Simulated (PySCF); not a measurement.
# Run report: MoH5 (charge +1), frequency calculation

- system: MoH5, charge +1
- method: RKS-based PBE0, Mo def2-TZVP with ECP28, H def2-TZVP; non-relativistic Hamiltonian with a scalar-relativistic core potential; density fitting (PySCF 2.14.0)

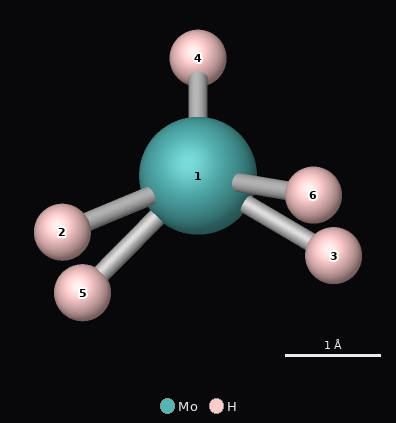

Fig. 1: The input geometry (ball-and-stick view, seen at a tilt; atoms are numbered from 1 in the order of the input). Sticks mark near contacts. Bond lengths as drawn: H–Mo 1.66 to 1.73 Å.

**Input file**
```python
from pyscf import gto, scf, dft
mol = gto.M(atom='''
Mo     0.022715     0.000000    -0.000002
H     -0.940526     0.611318     1.303144
H     -0.940798    -0.611322    -1.302946
H      1.683592     0.000003    -0.000177
H     -0.940600     1.303043     0.611419
H     -0.940724    -1.303046    -0.611221''',
    basis={'Mo': 'def2-TZVP', 'H': 'def2-TZVP'},
    ecp={'Mo': 'def2-TZVP'},
    charge=1, spin=0)
mf = dft.RKS(mol, xc='PBE0')
mf.grids.atom_grid = (75, 302)
aux = {'Mo': 'def2-universal-JKFIT', 'H': 'def2-universal-JKFIT'}
mf = mf.density_fit(auxbasis=aux)
mf.conv_tol = 1e-09
mf.diis_space = 10
mf.max_cycle = 60
mf.verbose = 4
mf.kernel()
```

The script is an equivalent of the set-up of the self-consistent field. The run itself was carried out by a driver, which started from the orbitals of the step before it where there was one and computed the further properties.

Hardware: 2 threads of Arm Neoverse V1, 24 GiB of memory available, shared host.

Command:
```bash
OMP_NUM_THREADS=2 python axn.py task.json out
```

**Log**
```
init E= -70.7290039690443
  HOMO = -0.479369647548274  LUMO = -0.3446357440985  gap/eV = 3.66630
cycle= 1 E= -70.729003969042  delta_E= 2.3e-12  |g|= 5.1e-06  |ddm|= 6.43e-06
  HOMO = -0.479370483876864  LUMO = -0.344636477864203  gap/eV = 3.66630
Extra cycle  E= -70.7290039690377  delta_E= 4.29e-12  |g|= 6.73e-06  |ddm|= 8.13e-06
converged SCF energy = -70.7290039690377
```

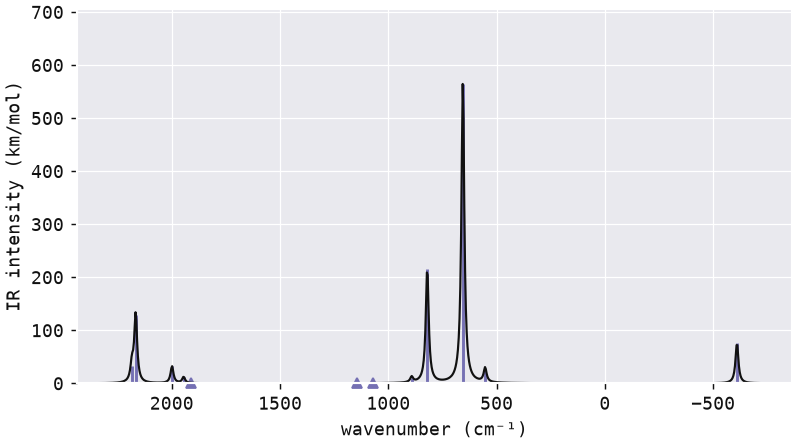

Fig. 2: Harmonic infrared spectrum, unscaled: sticks (degenerate modes added up, dark ones marked on the axis) with a Lorentzian envelope of 16 cm⁻¹ full width, scaled to the tallest stick; imaginary modes are drawn at negative wavenumbers. 12 modes from 610i to 2184 cm⁻¹, 1 imaginary beyond 8i (610i cm⁻¹): a first-order saddle point, if the geometry is stationary. The strongest line is at 656 cm⁻¹ (564 km/mol). All modes, in cm⁻¹ (km/mol): 610i (75), 553 (27), 656 (564), 820 (215), 892 (10.5), 1070 (0.0), 1142 (0.3), 1909 (0.0), 1945 (11.6), 1999 (32), 2167 (128), 2184 (32).

**Summary**

- outcome: converged
- total energy: −70.729004 hartree
- HOMO: −13.04 eV
- LUMO: −9.38 eV
- zero-point energy: 0.034943 hartree
- wavenumbers, lowest and highest: 610i and 2184 cm⁻¹
- wall time: 29 s (CPU time 51 s)
- peak memory: 1.1 GiB
